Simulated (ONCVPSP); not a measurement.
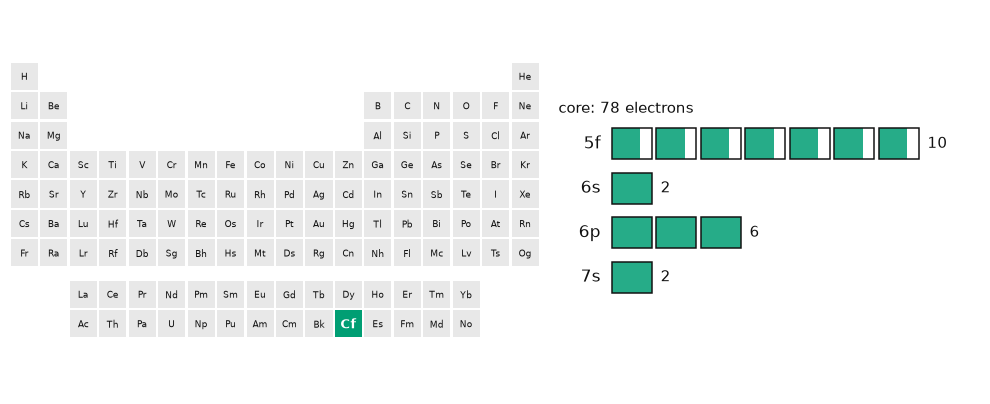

Figure 1. Left, the place of californium in the periodic table; right, the valence shells of the reference configuration: a box for each of the 2l + 1 orbitals, shaded by the share of the shell that is filled, with the electron count at the right.

**Run report: Cf, pseudopotential generation**

System: californium (Cf, Z = 98), core [Xe] 4f14 5d10, reference valence 5f10 6s2 6p6 7s2, valence charge 20.
Method: ONCV potential, PBE, scalar-relativistic, made with ONCVPSP 4.0.1.

## Log (extracts)
```
ONCVPSP  (Optimized Norm-Conservinng Vanderbilt PSeudopotential)
scalar-relativistic version 4.0.1

#   n    l    f        energy (Ha)
    1    0    2.00    -4.9918900E+03
    2    0    2.00    -9.5662518E+02
    2    1    6.00    -7.7415953E+02
    3    0    2.00    -2.4630428E+02
    3    1    6.00    -1.9645630E+02
    3    2   10.00    -1.5772721E+02
    4    0    2.00    -6.4996597E+01
    4    1    6.00    -4.8778521E+01
    4    2   10.00    -3.4032295E+01
    4    3   14.00    -1.8929902E+01
    5    0    2.00    -1.4790919E+01
    5    1    6.00    -9.6355445E+00
    5    2   10.00    -4.6465089E+00
    5    3   10.00    -1.4938133E-01
    6    0    2.00    -2.0688575E+00
    6    1    6.00    -8.8714023E-01
    7    0    2.00    -1.4597635E-01

Reference configufation results
  iterations    33
  all-electron total energy (Ha)   -3.29457445D+04

Begin loop to  construct optimized pseudo wave functions
and semi-local pseudopoentials for all angular momenta

Calculating optimized projector #   1

 for l=   0

    Fraction of norm inside rc  0.978905
    Optimizing pswf for qcut=   6.49 a_B^-1,  ecut=  21.08 Ha
    Residual kinetic energy error=  3.24D-08 Ha

    Energy error per electron        Cutoff
         Ha          eV             Ha
         0.01000     0.27211        8.94
         0.00100     0.02721       12.38
         0.00010     0.00272       14.96
         0.00001     0.00027       16.93

Calculating optimized projector #   2

 for l=   0

    Fraction of norm inside rc  0.087714
    Optimizing pswf for qcut=   6.49 a_B^-1,  ecut=  21.08 Ha
    Residual kinetic energy error=  2.12D-08 Ha

    Energy error per electron        Cutoff
         Ha          eV             Ha
         0.01000     0.27211        6.30
         0.00100     0.02721       10.97
         0.00010     0.00272       14.06
         0.00001     0.00027       16.49

   Wellstate for l =  1  n =  8
     eigenvalue =   1.3129
     asymptotic potential =   1.8129
     half-point radius =  4.4986

Calculating optimized projector #   1

 for l=   1

    Fraction of norm inside rc  0.926829
    Optimizing pswf for qcut=   5.50 a_B^-1,  ecut=  15.15 Ha
    Residual kinetic energy error=  1.85D-07 Ha

    Energy error per electron        Cutoff
         Ha          eV             Ha
         0.01000     0.27211        4.63
         0.00100     0.02721        5.93
         0.00010     0.00272        7.94
         0.00001     0.00027       11.94

Calculating optimized projector #   2

 for l=   1

    Fraction of norm inside rc  0.204390
    Optimizing pswf for qcut=   5.50 a_B^-1,  ecut=  15.15 Ha
    Residual kinetic energy error=  9.62D-06 Ha

    Energy error per electron        Cutoff
         Ha          eV             Ha
         0.01000     0.27211        4.64
         0.00100     0.02721        9.11
         0.00010     0.00272       12.97
         0.00001     0.00027       15.11

WARNING wellstate: moderately localized bound state found for n= 6 l=  2
WARNING scattering state with energy  0.05000000
WARNING will be used for the first projector

   Wellstate for l =  2  n =  6
     eigenvalue =   0.0500
     asymptotic potential =   0.5500
     half-point radius =  4.1155

   Wellstate for l =  2  n =  8
     eigenvalue =   2.4500
     asymptotic potential =   2.9500
     half-point radius =  4.0489

Calculating optimized projector #   1

 for l=   2

    Fraction of norm inside rc  0.489900
    Optimizing pswf for qcut=   3.50 a_B^-1,  ecut=   6.11 Ha
    Residual kinetic energy error=  8.85D-04 Ha

    Energy error per electron        Cutoff
         Ha          eV             Ha
         0.01000     0.27211        4.44
         0.00100     0.02721        6.02
         0.00010     0.00272       11.08
         0.00001     0.00027       32.53

Calculating optimized projector #   2

 for l=   2

    Fraction of norm inside rc  0.168600
    Optimizing pswf for qcut=   3.50 a_B^-1,  ecut=   6.11 Ha
    Residual kinetic energy error=  7.35D-03 Ha

    Energy error per electron        Cutoff
         Ha          eV             Ha
         0.01000     0.27211        5.94
         0.00100     0.02721        7.32
         0.00010     0.00272       20.30
         0.00001     0.00027       48.35

   Wellstate for l =  3  n =  7
     eigenvalue =   3.2506
     asymptotic potential =   3.7506
     half-point radius =  3.0624

Calculating optimized projector #   1

 for l=   3

    Fraction of norm inside rc  0.601940
    Optimizing pswf for qcut=  16.81 a_B^-1,  ecut= 141.35 Ha
    Residual kinetic energy error=  4.14D-07 Ha

    Energy error per electron        Cutoff
         Ha          eV             Ha
         0.01000     0.27211       69.42
         0.00100     0.02721       86.66
         0.00010     0.00272      101.25
         0.00001     0.00027      113.40

Calculating optimized projector #   2

 for l=   3

    Fraction of norm inside rc  0.062686
    Optimizing pswf for qcut=  16.81 a_B^-1,  ecut= 141.35 Ha
    Residual kinetic energy error=  4.36D-09 Ha

    Energy error per electron        Cutoff
         Ha          eV             Ha
         0.01000     0.27211       62.25
         0.00100     0.02721       81.35
         0.00010     0.00272       97.74
         0.00001     0.00027      111.16

Construct Vanderbilt / Kleinmman-Bylander projectors

B matrix Hermiticity error, ll=   0
   1   2    2.0703E-04

  Orthonormal projector coefficients  1.4570E+01  1.3349E+00

B matrix Hermiticity error, ll=   1
   1   2   -2.5839E-04

  Orthonormal projector coefficients  1.0651E+01  9.1390E-01

B matrix Hermiticity error, ll=   2
   1   2   -1.9200E-04

  Orthonormal projector coefficients  7.4491E+00  6.4469E-01

B matrix Hermiticity error, ll=   3
   1   2   -7.2081E-04

  Orthonormal projector coefficients -8.1813E+00 -1.9128E+00

Pseudoatom total energy -127.097510

Diagnostic tests using Vanderbilt-Kleinman-Bylander pseudopotentials
  1 or more projectors used as specified by nproj input data

   l    rcore       rmatch      e in        delta e   norm test  slope test

   0   2.3096595   2.3797857  -2.0688575   0.0000020   1.0002088   1.0001955
   0   2.3096595   2.3797857  -0.1459764   0.0000017   1.0000270   1.0000126

   1   2.5568993   2.6345323  -0.8871402  -0.0000007   1.0000562   1.0000561
   1   2.5568993   2.6345323   1.3128598   0.0000166   1.0000887   1.0000887

   2   2.4084289   2.4815540   0.0500000   0.0000012   1.0000592   1.0000592
   2   2.4084289   2.4815540   2.4500000   0.0000377   1.0002985   1.0002985

   3   1.2032838   1.2398181  -0.1493813  -0.0000068   1.0002303   1.0001413
   3   1.2032838   1.2398181   3.2506187  -0.0001110   1.0007977   1.0007977

 Testing for bound ghosts
   n   l    E NL Schr. Eq   E Basis Diag.   E Cutoff

       0                       -6.088260     49.76  WARNING - GHOST(-)
   1   0       -2.068855       -2.068854     49.76
   2   0       -0.145975       -0.127565     49.76

   2   1       -0.887141       -0.887129     34.29

   3   2       -0.027931       -0.012290     59.25

   4   3       -0.149388       -0.140093    340.68

 Testing for highly-localized positive-energy ghosts
       l    <radius>/rc     E Basis Diag.   E Cutoff

       1        0.218005        0.268605     34.29  WARNING - GHOST(+)

       2        0.542050        4.555832     59.25  WARNING - GHOST(+)

Test configuration 0

   n   l     f        eae           eps        diff
   1   0  2.0000-4991.89003440
   2   0  2.0000 -956.62518049
   2   1  6.0000 -774.15952533
   3   0  2.0000 -246.30427936
   3   1  6.0000 -196.45629640
   3   2 10.0000 -157.72720708
   4   0  2.0000  -64.99659712
   4   1  6.0000  -48.77852062
   4   2 10.0000  -34.03229498
   4   3 14.0000  -18.92990216
   5   0  2.0000  -14.79091877
   5   1  6.0000   -9.63554450
   5   2 10.0000   -4.64650888
   5   3 10.0000   -0.14938133   -0.14938812   -6.79D-06
   6   0  2.0000   -2.06885748   -2.06885549    1.99D-06
   6   1  6.0000   -0.88714023   -0.88714094   -7.05D-07
   7   0  2.0000   -0.14597635   -0.14597461    1.74D-06

    Total energies and differences
      AE_ref= -3.29457445D+04  AE_tst= -3.29457445D+04  dif=  0.00D+00
      PS_ref= -1.27097510D+02  PS_tst= -1.27097510D+02  dif=  5.68D-14
      PSP excitation error= -5.68D-14

Test configuration 1

   n   l     f        eae           eps        diff
   1   0  2.0000-4992.13373404
   2   0  2.0000 -956.86794043
   2   1  6.0000 -774.40230181
   3   0  2.0000 -246.54621775
   3   1  6.0000 -196.69822999
   3   2 10.0000 -157.96916272
   4   0  2.0000  -65.23866065
   4   1  6.0000  -49.02060317
   4   2 10.0000  -34.27436874
   4   3 14.0000  -19.17188926
   5   0  2.0000  -15.03309071
   5   1  6.0000   -9.87792572
   5   2 10.0000   -4.88927303
   5   3 10.0000   -0.39276637   -0.39290580   -1.39D-04
   6   0  2.0000   -2.31404783   -2.31381996    2.28D-04
   6   1  6.0000   -1.13187323   -1.13162786    2.45D-04
   7   0  1.0000   -0.34368911   -0.34365982    2.93D-05

    Total energies and differences
      AE_ref= -3.29457445D+04  AE_tst= -3.29455022D+04  dif=  2.42D-01
      PS_ref= -1.27097510D+02  PS_tst= -1.26855021D+02  dif=  2.42D-01
      PSP excitation error= -1.76D-04

Test configuration 2

   n   l     f        eae           eps        diff
   1   0  2.0000-4992.41630385
   2   0  2.0000 -957.14902089
   2   1  6.0000 -774.68340102
   3   0  2.0000 -246.82603906
   3   1  6.0000 -196.97804197
   3   2 10.0000 -158.24900860
   4   0  2.0000  -65.51865058
   4   1  6.0000  -49.30061492
   4   2 10.0000  -34.55436328
   4   3 14.0000  -19.45175399
   5   0  2.0000  -15.31316433
   5   1  6.0000  -10.15827247
   5   2 10.0000   -5.17010442
   5   3 10.0000   -0.67372570   -0.67403836   -3.13D-04
   6   0  2.0000   -2.59753450   -2.59698289    5.52D-04
   6   1  6.0000   -1.41302966   -1.41236861    6.61D-04

    Total energies and differences
      AE_ref= -3.29457445D+04  AE_tst= -3.29450491D+04  dif=  6.95D-01
      PS_ref= -1.27097510D+02  PS_tst= -1.26401688D+02  dif=  6.96D-01
      PSP excitation error= -4.34D-04

Test configuration 3

   n   l     f        eae           eps        diff
   1   0  2.0000-4992.98736148
   2   0  2.0000 -957.72891283
   2   1  6.0000 -775.26288163
   3   0  2.0000 -247.41505366
   3   1  6.0000 -197.56706122
   3   2 10.0000 -158.83777540
   4   0  2.0000  -66.10605142
   4   1  6.0000  -49.88763392
   4   2 10.0000  -35.14138045
   4   3 14.0000  -20.03977500
   5   0  2.0000  -15.89749894
   5   1  6.0000  -10.73893089
   5   2 10.0000   -5.74329304
   5   3  9.0000   -1.20741585   -1.20552170    1.89D-03
   6   0  2.0000   -3.11614717   -3.11939133   -3.24D-03
   6   1  6.0000   -1.88961404   -1.89131215   -1.70D-03

    Total energies and differences
      AE_ref= -3.29457445D+04  AE_tst= -3.29441122D+04  dif=  1.63D+00
      PS_ref= -1.27097510D+02  PS_tst= -1.25467153D+02  dif=  1.63D+00
      PSP excitation error=  1.91D-03

Test configuration 4

   n   l     f        eae           eps        diff
   1   0  2.0000-4992.32131161
   2   0  2.0000 -957.06368907
   2   1  6.0000 -774.59761452
   3   0  2.0000 -246.75303363
   3   1  6.0000 -196.90509231
   3   2 10.0000 -158.17551442
   4   0  2.0000  -65.44415343
   4   1  6.0000  -49.22572037
   4   2 10.0000  -34.47947079
   4   3 14.0000  -19.37817273
   5   0  2.0000  -15.23597980
   5   1  6.0000  -10.07698145
   5   2 10.0000   -5.08033758
   5   3  9.0000   -0.54686659   -0.54656521    3.01D-04
   6   0  2.0000   -2.45146681   -2.45680222   -5.34D-03
   6   1  6.0000   -1.23755914   -1.24019962   -2.64D-03
   7   0  1.0000   -0.37415694   -0.37463675   -4.80D-04
   6   2  1.0000   -0.28384773   -0.28269750    1.15D-03

    Total energies and differences
      AE_ref= -3.29457445D+04  AE_tst= -3.29452914D+04  dif=  4.53D-01
      PS_ref= -1.27097510D+02  PS_tst= -1.26645735D+02  dif=  4.52D-01
      PSP excitation error=  1.29D-03
```

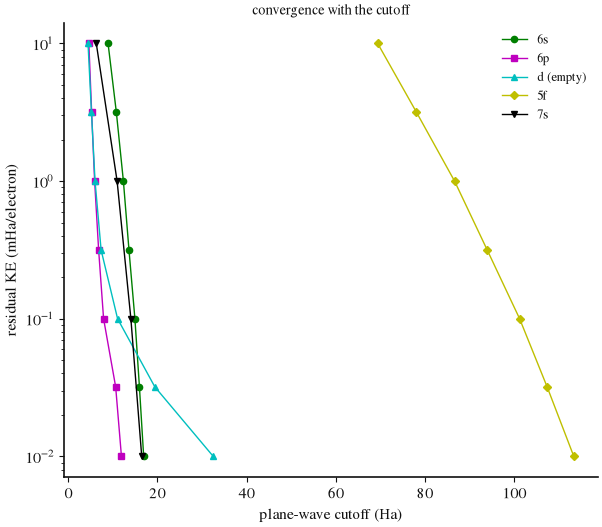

Figure 2. Residual kinetic energy of the pseudo-waves (the first of each channel, and further valence shells) beyond the plane-wave cutoff, as the generator prints it.

- Cutoffs for the occupied states: 87 Ha for 1 mHa and 101 Ha for 0.1 mHa per electron. The first is set by 5f.
- Cutoffs for 1 mHa per electron: 5f: 87 Ha; 6s: 12 Ha; 7s: 11 Ha; d (empty): 6.0 Ha; 6p: 5.9 Ha.
- Hardest wave at 1 mHa per electron: 5f, with rc = 1.20 bohr and qcut = 16.8 1/bohr. The optimisation minimises, but can't always remove, the kinetic energy above qcut²/2 = 141.1 Ha, and a larger rc would as a rule soften the wave at some cost in transferability. The potential isn't sound: its ghost test gives GHOST(-) flagged for s at -165.7 eV; GHOST(+) flagged for p at 7.3 eV, d at 124.0 eV.

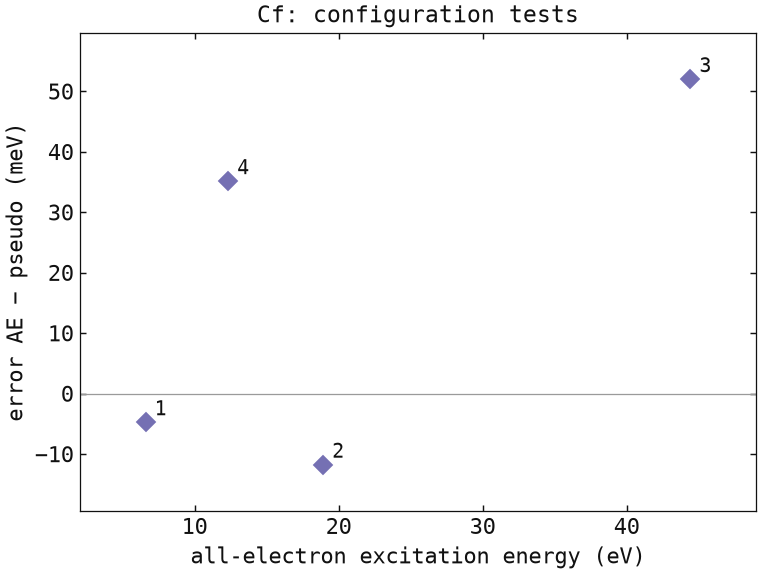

Figure 3. Errors, all-electron minus pseudo, of the energies of valence configurations relative to the unpolarised reference 5f10 6s2 6p6 7s2. Points: 1 = 5f10 6s2 6p6 7s1; 2 = 5f10 6s2 6p6 7s0; 3 = 5f9 6s2 6p6 7s0; 4 = 5f9 6s2 6p6 6d1 7s1.

- Worst configuration: 5f9 6s2 6p6 7s0 (charge +3): the error is +52 meV on an all-electron energy of +44.42 eV relative to the reference, or 0.12 %.
- Configurations within 10 meV and within 50 meV: 1 and 3 of 4.

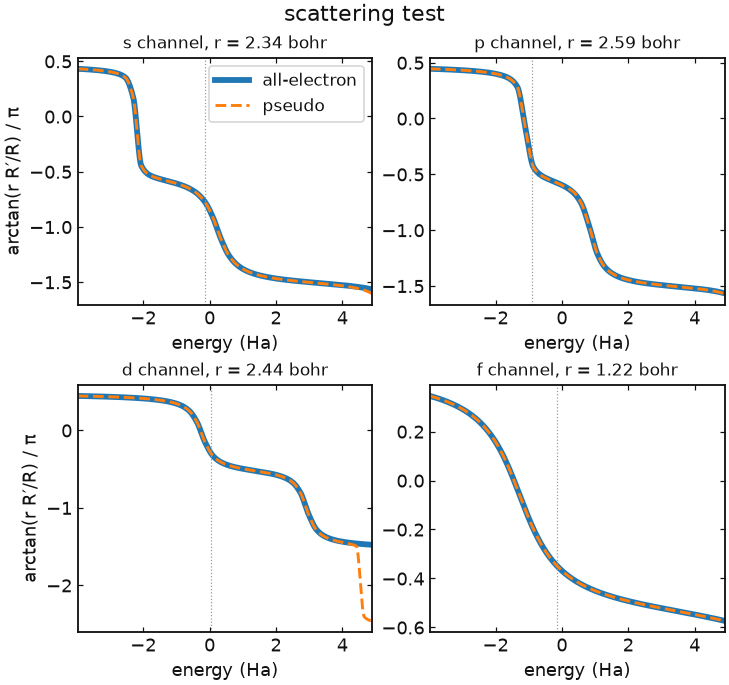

Figure 4. Unwrapped phase arctan(r R′/R) in units of π against energy, all-electron (solid) and pseudo (dashed); the pseudo phase is matched to the all-electron one at the reference energy. Here R(r) is the radial function. A near-vertical step is a level narrower than the spacing of the points behind the curves. The dotted line marks the reference energy of the channel.

- Range over which the phases agree within 0.05 rad: s: up to about 4.5 Ha; p: up to about 0.2 Ha; d: up to about 4.2 Ha; f: over the whole range drawn.
- First channel to depart above its reference energy: the p channel: its phase error passes 0.05 rad 1.1 Ha above its reference energy, against 4.2 Ha for d.

## The input
```
# ATOM AND REFERENCE CONFIGURATION
# atsym  z   nc   nv     iexc    psfile
  Cf 98.00   13    4        4      upf
#
#   n    l    f
    1    0    2.00
    2    0    2.00
    2    1    6.00
    3    0    2.00
    3    1    6.00
    3    2   10.00
    4    0    2.00
    4    1    6.00
    4    2   10.00
    4    3   14.00
    5    0    2.00
    5    1    6.00
    5    2   10.00
    5    3   10.00
    6    0    2.00
    6    1    6.00
    7    0    2.00
#
# PSEUDOPOTENTIAL AND OPTIMIZATION
# lmax
    3
#
#   l,   rc,      ep,       ncon, nbas, qcut
    0    2.30    0.00    3    8    6.50
    1    2.55    0.00    4    7    5.50
    2    2.40    0.10    4    8    3.50
    3    1.20    0.00    4    9   16.80
#
# LOCAL POTENTIAL
# lloc, lpopt,  rc(5),   dvloc0
    4    5    1.15    0.00
#
# VANDERBILT-KLEINMAN-BYLANDER PROJECTORs
# l, nproj, debl
    0    2    0.90
    1    2    2.20
    2    2    2.40
    3    2    3.40
#
# MODEL CORE CHARGE
# icmod, fcfact, rcfact
    0    0.00    0.00
#
# LOG DERIVATIVE ANALYSIS
# epsh1, epsh2, depsh
   -4.00    5.00    0.02
#
# OUTPUT GRID
# rlmax, drl
    6.00    0.01
#
# TEST CONFIGURATIONS
# ncnf
    4
# nvcnf
#   n    l    f
    4
    5    3   10.00
    6    0    2.00
    6    1    6.00
    7    0    1.00
#
    4
    5    3   10.00
    6    0    2.00
    6    1    6.00
    7    0    0.00
#
    4
    5    3    9.00
    6    0    2.00
    6    1    6.00
    7    0    0.00
#
    5
    5    3    9.00
    6    0    2.00
    6    1    6.00
    7    0    1.00
    6    2    1.00
#
```

Run as:
```bash
oncvpsp.x < Cf.dat > Cf.out
```

## Results in brief

- outcome: generated, with a ghost state
- cutoffs needed: 87 Ha and 101 Ha (the cutoffs at which the residual kinetic energy of the hardest occupied pseudo-wave falls to 1 and 0.1 mHa per electron)
- ghost test: GHOST(-) flagged for s at -165.7 eV; GHOST(+) flagged for p at 7.3 eV, d at 124.0 eV
- largest excitation error: +52 meV (all-electron minus pseudo) for 5f9 6s2 6p6 7s0, out of 4 test configurations
- range over which the phases arctan(r R′/R) at the test radius agree within 0.05 rad (a looser test near the poles than one of phase shifts): s: up to about 4.5 Ha; p: up to about 0.2 Ha; d: up to about 4.2 Ha; f: over the whole range computed
- hardware: 1 CPU thread, shared host
- wall time: 9.1 s

## Remarks

The potential has a bound ghost state, so it can't be used as it stands. Warnings of the program, in the generation or the tests: wellstate: moderately localized bound state found for n= 6 l= 2.
